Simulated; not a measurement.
# Single-point calculation, with input and output: NiS$_{2}$

- system: NiS$_{2}$ (Fm-3m, 3 atoms in the cell)
- method: DFT, PBE, plane waves, PAW, no spin polarisation

The structure was built on a prototype by a generator. The geometry comes from this level: r2SCAN. It belongs to a series of runs on one base structure; here: drawn settings.

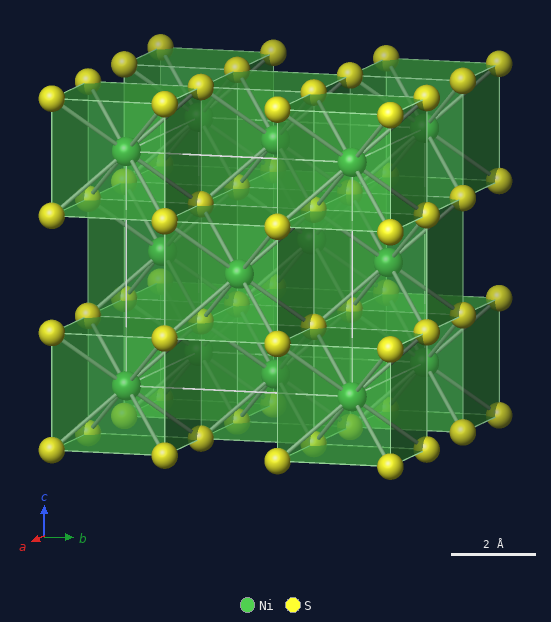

The input geometry (polyhedral view of the cell 4 times as large as that of the calculation, set on its symmetry axes, seen slightly off an axis; polyhedra are completed across the faces of the cell).

Results in brief:

- outcome: converged
- space group (tolerance 0.01 Å): Fm-3m (225)
- electrons treated: 30
- free energy: −7643.2270 eV
- Fermi energy: 10.910 eV
- band gap: none (metallic)
- hardware: 4 threads of Arm Neoverse N1, 54 GiB of memory available, shared host
- wall time: 83 s (CPU time 4.5 min)
- peak memory: 0.9 GiB

Notes:

Settings chosen away from the usual ones: drawn settings. Warnings of the run: the optical spectrum is taken on partly filled bands. The run has no spin polarisation, so a magnetic state may lie lower.

Input:
```yaml
crystal:
  lattice:
    - [0.0, 2.8396653299, 2.8396653299]
    - [2.8396653299, 0.0, 2.8396653299]
    - [2.8396653299, 2.8396653299, 0.0]
  atoms:
    - { symbol: Ni, position: [0.0, 0.0, 0.0] }
    - { symbol: S, position: [0.25, 0.25, 0.25] }
    - { symbol: S, position: [0.75, 0.75, 0.75] }
kpoints:
  mp_grid: { grid: [10, 10, 10] }
hamiltonian:
  xc: pbe
scf:
  occupations: { method: fermi_dirac, width: 0.02 }
output:
  optics:
    e_range: [2, 15]
    de: 0.05
    sigma: 0.15
    scissors: 0
    scheme: gaussian
    drude_damping: 0.1
    bands: auto
```

Command:
```bash
dft run input.yaml --threads 4 --pin off --max-ram 3686MiB --backend cpu --events-out ev --progress --plain --runs-dir out
```

Log:
```
Engine: dft, aarch64-unknown-linux-gnu
Pseudopotentials: kind: paw
Pseudopotential: Ni, paw, valence charge 18, recommended cutoff 420 eV (normal), Ni.paw
Pseudopotential: S, paw, valence charge 6, recommended cutoff 420 eV (normal), S.paw
Functional definition: PBE
  parameter kappa = 0.804
  parameter beta = 0.06672455060314922
  exchange = pbe_x(kappa = kappa, mu = beta*pi^2/3)
  correlation = pbe_c(beta = beta)
Crystal: 3 atoms, lattice volume = 45.796 Å³
Basis set: ecut = 420 eV, 893 PW (Γ)
Bands: 19, of which v1, the nominal top of the filled ones, is band 15 counted from 1 (14 counted from 0)
Symmetry: 48 space group operations
Space group: Fm-3m (ITA 225), of the structure as read, at distance tolerance 3.6e-5 Å
k-points: 47 of 1000
Non-local potential: Ni, projectors of the file, l = 0: 3, l = 1: 2, l = 2: 3, l = 3: 1
Non-local potential: S, projectors of the file, l = 0: 2, l = 1: 2, l = 2: 2
PAW form: soft (Blöchl's): semilocal exchange-correlation on the pseudo side does not see the compensation charge
PAW one-centre angular grid: Ni, 590 points (default); XC on 64 Gauss nodes
PAW one-centre angular grid: S, 110 points (default); XC on 64 Gauss nodes
Initial density: superposition of atomic densities (neutral atoms: chi_scale 0, normalization atom), corrected by the library's trained network
Initial wavefunctions: pseudopotential atomic-orbital guess
Functional: x = pbe(κ = 0.804, μ = 0.2195149727645171), c = pbe(β = 0.06672455060314922)
SCF iter   1: F=—  HF=-7643.235410 eV  |F-HF|=—  |Δ(HF+E_count)|=         —  Δρ=1.61e-2  dr2=1.21e-1  ethr=1.77e-3  ⟨swp⟩=5.5  Hψ=4321  notcnv=0
preconditioner: auto → LDOS  [metal: Δε(μ)=0.014 eV  Ē_g=8.288 eV  σ=0.020 eV  W_gap=0.17  n_scr=14 (ndim 8)  ℏωp=25.7 eV  f_vac=0.020  D(μ)=5.37/eV (n_scr^D=64)  β→1.0]
SCF iter   2: F=—  HF=-7643.227981 eV  |F-HF|=—  |Δ(HF+E_count)|=   7.43e-3  Δρ=8.84e-3  dr2=3.19e-2  ethr=4.02e-4  ⟨swp⟩=1.8  Hψ=1322  notcnv=0  defer=1
SCF iter   3: F=—  HF=-7643.227074 eV  |F-HF|=—  |Δ(HF+E_count)|=   9.06e-4  Δρ=8.02e-4  dr2=2.26e-4  ethr=1.06e-4  ⟨swp⟩=2.0  Hψ=1042  notcnv=0  defer=3
SCF iter   4: F=—  HF=-7643.227298 eV  |F-HF|=—  |Δ(HF+E_count)|=   2.23e-4  Δρ=3.44e-3  dr2=3.81e-3  ethr=7.55e-7  ⟨swp⟩=2.0  Hψ=1761  notcnv=0  defer=6
SCF iter   5: F=—  HF=-7643.227000 eV  |F-HF|=—  |Δ(HF+E_count)|=   2.98e-4  Δρ=7.71e-4  dr2=2.21e-4  ethr=7.55e-7  ⟨swp⟩=2.0  Hψ=1647  notcnv=0  defer=6
SCF iter   6: F=—  HF=-7643.226985 eV  |F-HF|=—  |Δ(HF+E_count)|=   1.46e-5  Δρ=4.65e-5  dr2=9.60e-7  ethr=7.37e-7  ⟨swp⟩=1.0  Hψ=887  notcnv=0  defer=6
SCF iter   7: F=—  HF=-7643.226987 eV  |F-HF|=—  |Δ(HF+E_count)|=   2.13e-6  Δρ=9.85e-6  dr2=3.00e-8  ethr=3.20e-9  ⟨swp⟩=2.1  Hψ=1127  notcnv=0  defer=6
SCF iter   8: F=—  HF=-7643.226987 eV  |F-HF|=—  |Δ(HF+E_count)|=  8.79e-10  Δρ=2.26e-6  dr2=2.03e-9  ethr=9.99e-11  ⟨swp⟩=2.4  Hψ=1472  notcnv=0  defer=6
SCF iter   9: F=—  HF=-7643.226987 eV  |F-HF|=—  |Δ(HF+E_count)|=  5.37e-11  Δρ=3.15e-7  dr2=3.66e-11  ethr=6.75e-12  ⟨swp⟩=1.0  Hψ=887  notcnv=0  defer=6
SCF iter  10: F=-7643.226987 eV  HF=-7643.226987 eV  |F-HF|=9.09e-13  |Δ(HF+E_count)|=  1.82e-12  Δρ=1.87e-8  dr2=9.99e-14  ethr=1.00e-12  ⟨swp⟩=2.5  Hψ=1906  notcnv=0
SCF 1 converged in 10 iterations: F = -7643.226987 eV  dr2 = 9.99e-14
  greatest PAW one-centre occupation: 1.001 electrons in one spin orbital (limit 2), on the Ni atom at site 0 (counted from 0), in its partial waves of l = 1
```

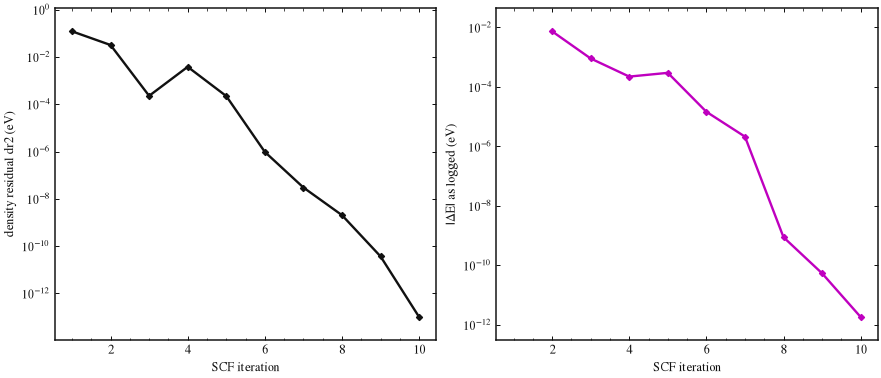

Convergence of the self-consistent field: density residual dr2 and size of the energy change against the SCF iteration. The residual comes down, with one marked jump up, by a factor of about 15, at step 4.

```
NSCF: frozen V_eff on 47 k-points
Optics k sum: 0 of 47 k-points
Optics k sum: 3 of 47 k-points
Optics k sum: 5 of 47 k-points
Optics k sum: 8 of 47 k-points
Optics k sum: 10 of 47 k-points
Optics k sum: 12 of 47 k-points
Optics k sum: 15 of 47 k-points
Optics k sum: 17 of 47 k-points
Optics k sum: 19 of 47 k-points
Optics k sum: 22 of 47 k-points
Optics k sum: 24 of 47 k-points
Optics k sum: 26 of 47 k-points
Optics k sum: 29 of 47 k-points
Optics k sum: 31 of 47 k-points
Optics k sum: 33 of 47 k-points
Optics k sum: 36 of 47 k-points
Optics k sum: 38 of 47 k-points
Optics k sum: 40 of 47 k-points
Optics k sum: 43 of 47 k-points
Optics k sum: 45 of 47 k-points
Optics k sum: 47 of 47 k-points
Optics k sum: 0 of 47 k-points
Optics k sum: 3 of 47 k-points
Optics k sum: 5 of 47 k-points
Optics k sum: 8 of 47 k-points
Optics k sum: 10 of 47 k-points
Optics k sum: 12 of 47 k-points
Optics k sum: 15 of 47 k-points
Optics k sum: 17 of 47 k-points
Optics k sum: 19 of 47 k-points
Optics k sum: 22 of 47 k-points
Optics k sum: 24 of 47 k-points
Optics k sum: 26 of 47 k-points
Optics k sum: 29 of 47 k-points
Optics k sum: 31 of 47 k-points
Optics k sum: 33 of 47 k-points
Optics k sum: 36 of 47 k-points
Optics k sum: 38 of 47 k-points
Optics k sum: 40 of 47 k-points
Optics k sum: 43 of 47 k-points
Optics k sum: 45 of 47 k-points
Optics k sum: 47 of 47 k-points
Optics k sum: 0 of 47 k-points
Optics k sum: 3 of 47 k-points
Optics k sum: 5 of 47 k-points
Optics k sum: 8 of 47 k-points
Optics k sum: 10 of 47 k-points
Optics k sum: 12 of 47 k-points
Optics k sum: 15 of 47 k-points
Optics k sum: 17 of 47 k-points
Optics k sum: 19 of 47 k-points
Optics k sum: 22 of 47 k-points
Optics k sum: 24 of 47 k-points
Optics k sum: 26 of 47 k-points
Optics k sum: 29 of 47 k-points
Optics k sum: 31 of 47 k-points
Optics k sum: 33 of 47 k-points
Optics k sum: 36 of 47 k-points
Optics k sum: 38 of 47 k-points
Optics k sum: 40 of 47 k-points
Optics k sum: 43 of 47 k-points
Optics k sum: 45 of 47 k-points
Optics k sum: 47 of 47 k-points
Optics k sum: 0 of 47 k-points
Optics k sum: 3 of 47 k-points
Optics k sum: 5 of 47 k-points
Optics k sum: 8 of 47 k-points
Optics k sum: 10 of 47 k-points
Optics k sum: 12 of 47 k-points
Optics k sum: 15 of 47 k-points
Optics k sum: 17 of 47 k-points
Optics k sum: 19 of 47 k-points
Optics k sum: 22 of 47 k-points
Optics k sum: 24 of 47 k-points
Optics k sum: 26 of 47 k-points
Optics k sum: 29 of 47 k-points
Optics k sum: 31 of 47 k-points
Optics k sum: 33 of 47 k-points
Optics k sum: 36 of 47 k-points
Optics k sum: 38 of 47 k-points
Optics k sum: 40 of 47 k-points
Optics k sum: 43 of 47 k-points
Optics k sum: 45 of 47 k-points
Optics k sum: 47 of 47 k-points
output.optics: what the bands over the 71 summed would add to eps1, eps2 and the energy-loss function is held between a lower and an upper bound (5 Lanczos steps). eps1, eps2 and their loss function (loss_summed_bands) are given on every row as the summed bands alone make them. Along an axis, on a row where the two bounds hold the loss function to about 1 % of the greater of itself and 0.5 % of |1/eps|, its cell (loss_completed) is given, with the completed eps1 and eps2 that it is formed of (a cell that is left empty reads nan in the table and null in the record). The two bounds hold it so along every axis on all 261 rows up to 15.000 eV. The run works to bound the rows up to 39.252 eV and no higher ones: a peak of the loss function over that energy may be left empty with no warning. To have the run work for it, set output.optics.bands.spectra_wanted_up_to to a higher energy. perfect_screening_sum, loss_f_sum_n_eff and, beside carriers, perfect_screening_limit are those of loss_summed_bands: over the bounded function the two sums would run over rows that are not all bounded, and lack what the bands left out lay past the top of the energy grid. Bounded is said of the bands left out alone, which are those that the basis at basis.ecutwfc holds: it says nothing of that cutoff, of the k-point mesh, of what the sum inside its cells errs by (eps2_relative_error), of the factors of all_electron_strengths, nor of how far the SCF is converged. The bands left out are taken at the k-points, and what their mean over the points' cells stands off that by is in neither bound: the run's estimate of it, which the test of a row counts in, is 0.01 % of |eps| at the most among the values given; where the mean stood off by over 0.5 % the points' spread read 0.1 to 3 times that
SCF converged after 10 iterations
Free energy (F): -7643.226987 eV
Harris-Foulkes:  -7643.226987 eV  (|F-HF|=9.09e-13)
Internal energy: -7643.219172 eV  (E = F + TS)
E sigma→0 (E₀):  -7643.223079 eV
Entropy (-TS):   -0.007815 eV (-2.605 meV/atom)
Fermi energy:    10.910132 eV
--- Per-component energies (eV) ---
  E_band       = -380.160028
  E_kinetic    = 491.915964
  E_local      = -5018.935707  (includes V_loc(G=0)·N_el)
  E_nonlocal   = 699.539856
  E_hartree    = 2135.361244
  E_xc         = -277.038675
  E_vxc        = -281.724596  (∫ρ·V_xc dr)
  E_paw        = -2833.723979  (= ΣΔE_a)
  E_vpaw       = -541.678498  (= ΣTr[D̂ρ^β])
  E_aug_tail   = 0.000491  (compensation charges beyond the density's cutoff)
  E_ewald      = -2840.338365
  E_smearing   = -0.007815  (= −TS)
  E_closure    = -0.000000  (closes the sum)
  Σ components = -7643.226987   (vs F -7643.226987, Δ=0.00e0)
--- Band table (eV; the first three rows and the last of 47) ---
  k-point 0: bands = ["-92.7829", "-53.1910", "-53.1910", "-53.1910", "-5.3921", "0.1773", "5.1996", "5.1996", "5.1996", "8.5378", "8.5378", "10.1549", "10.1549", "10.1549", "10.7517", "10.7517", "10.7517", "14.5601", "14.5601"]
  k-point 1: bands = ["-92.7829", "-53.1910", "-53.1910", "-53.1910", "-5.2893", "-0.0557", "5.2508", "5.2508", "5.4385", "8.4328", "8.4328", "9.4990", "9.9380", "9.9380", "10.7854", "10.8005", "10.8005", "14.7720", "14.8497"]
  k-point 2: bands = ["-92.7829", "-53.1912", "-53.1910", "-53.1910", "-4.9861", "-0.6450", "5.4006", "5.4006", "6.0063", "8.1549", "8.1549", "8.4616", "9.4939", "9.4939", "10.4737", "10.8538", "10.8538", "15.2506", "15.6367"]
  k-point 46: bands = ["-92.7829", "-53.1914", "-53.1913", "-53.1912", "-2.9435", "-2.4687", "3.2032", "3.9923", "6.2909", "7.2946", "7.9600", "8.7708", "8.9953", "9.6859", "10.3978", "11.8995", "12.8449", "14.7250", "16.8857"]
```

File optics_head.txt:
```
# E[eV]	eps2_interband_xx	eps2_interband_yy	eps2_interband_zz	eps2_interband_xy	eps2_interband_xz	eps2_interband_yz	eps1_interband_xx	eps1_interband_yy	eps1_interband_zz	eps1_interband_xy	eps1_interband_xz	eps1_interband_yz	eps2_xx	eps2_yy	eps2_zz	eps2_xy	eps2_xz	eps2_yz	eps1_xx	eps1_yy	eps1_zz	eps1
# format = dft-optics/6
# intraband_term = drude
# n_periodic_directions = 3
# eps1_interband_at_0(xx yy zz xy xz yz) = 232.312543 232.312543 232.312543 -0.000000 0.000000 -0.000000
# eps1_interband_at_0_completed(xx yy zz) = 232.338627 232.338627 232.338627
# k_sum = mesh_cells
# eps2_relative_error = 0.0005
# drude_weight_relative_error = 0.0099
# eps1_interband_at_0_relative_error = 0.0038
# f_sum_interband_n_eff(xx yy zz) = 17.005968 17.005968 17.005968
# f_sum_interband_n_eff_momentum_only(xx yy zz) = 17.097789 17.097789 17.097789
# fermi_ev = 10.909966
# fermi_mp_grid = 10 10 10
# fermi_mp_shift = 0 0 0
# occupation_method = fermi_dirac
# smearing_width_ev = 2e-2
# drude_damping_ev = 1e-1
# drude_plasma_energy_squared_ev2(xx yy zz xy xz yz) = 26.032248 26.032248 26.032248 0.000000 -0.000000 -0.000000
# drude_plasma_energy_ev(xx yy zz) = 5.102181 5.102181 5.102181
# f_sum_intraband_n_eff(xx yy zz) = 0.864627 0.864627 0.864627
# unresolved_interband_energy_squared_ev2(xx yy zz xy xz yz) = 0.000000 0.000000 0.000000 0.000000 0.000000 0.000000
# f_sum_unresolved_interband_n_eff(xx yy zz) = 0.000000 0.000000 0.000000
# f_sum_n_eff(xx yy zz) = 17.870594 17.870594 17.870594 of n_electrons = 30.000000
# loss_f_sum_n_eff(xx yy zz) = 17.869787 17.869787 17.869787
# perfect_screening_sum(xx yy zz) = 1.000000 1.000000 1.000000
# perfect_screening_sum_on_rows(xx yy zz) = 1.000000 1.000000 1.000000
# perfect_screening_limit(xx yy zz) = 1.000000 1.000000 1.000000
# the maxima of the summed bands' own loss function (the loss_summed_bands columns) are measured between the rows too: peak_sampling_summed_bands says what part of their heights the rows count for, and missed_extrema_summed_bands lists those of which they count for under four fifths, the half width
# peak_sampling_summed_bands_xx(least_part_sampled least_sampled_at_ev n_extrema n_missed) = 9.984310e-1 7.829301142511894 10 0
# peak_sampling_summed_bands_yy(least_part_sampled least_sampled_at_ev n_extrema n_missed) = 9.984310e-1 7.829301142511885 10 0
# peak_sampling_summed_bands_zz(least_part_sampled least_sampled_at_ev n_extrema n_missed) = 9.984310e-1 7.829301142511885 10 0
# peak_sampling_completed and missed_extrema_completed say the same of the loss function that is bounded in the bands left out (the loss_completed columns), of its maxima between two points that are bounded alone
# peak_sampling_completed_xx(least_part_sampled least_sampled_at_ev n_extrema n_missed) = 9.979843e-1 7.826559110894192 10 0
# peak_sampling_completed_yy(least_part_sampled least_sampled_at_ev n_extrema n_missed) = 9.979843e-1 7.826559110894181 10 0
# peak_sampling_completed_zz(least_part_sampled least_sampled_at_ev n_extrema n_missed) = 9.979843e-1 7.826559110894182 10 0
# n_bands = 71
# n_bands_set_by = photon_energy
# the loss_summed_bands columns' heights are not shown to be converged in n_bands (drawn for output.optics.bands)
# valid_up_to_ev = 53.338887
# evaluated_top_ev = 162.050000
# all_electron_strengths = true
# band_completion = completed
# the eps1, eps2 and loss_summed_bands columns, and eps_inf_summed_bands or eps1_interband_at_0, are the summed bands' own on every row. eps_inf is eps_inf_completed where that is given along all three axes. loss_summed_bands is the loss function of that eps1 and eps2 (beside carriers the total's).
# response = whole
# tolerance = 0.01
# method = lanczos_chains
# lanczos_steps = 5
# chains_run = together
# ended_by = wanted_rows_settled
# boundable_up_to_ev = 52.978944
# wanted_up_to_ev = 39.251672
# the run works to bound the rows up to wanted_up_to_ev and no higher ones, so that a peak of the completed columns over that energy may read nan with no warning: a higher spectra_wanted_up_to under output.optics.bands (a deck at auto types it in the place of auto) has the run work for it too
# change_inside_cells = 0.0001 (estimated)
# the bands left out are taken at the k-points, and what their mean over the points' cells stands off that by is in neither bound: this much, as a part of |eps| at the most among the values given, which the test of a row counts in (under method = linear_solves it holds an estimate of how far a sum a
# bound_at_0(xx yy zz) = bounded bounded bounded
# rows_by_bound_xx(bounded bounds_too_wide limited_by_band_error limited_by_mesh_spread above_boundable_range not_finite) = 261 0 0 0 0 0
# rows_by_bound_yy(bounded bounds_too_wide limited_by_band_error limited_by_mesh_spread above_boundable_range not_finite) = 261 0 0 0 0 0
# rows_by_bound_zz(bounded bounds_too_wide limited_by_band_error limited_by_mesh_spread above_boundable_range not_finite) = 261 0 0 0 0 0
# bounded_ranges_ev_xx = 2.000000-15.000000
# bounded_ranges_ev_yy = 2.000000-15.000000
# bounded_ranges_ev_zz = 2.000000-15.000000
```
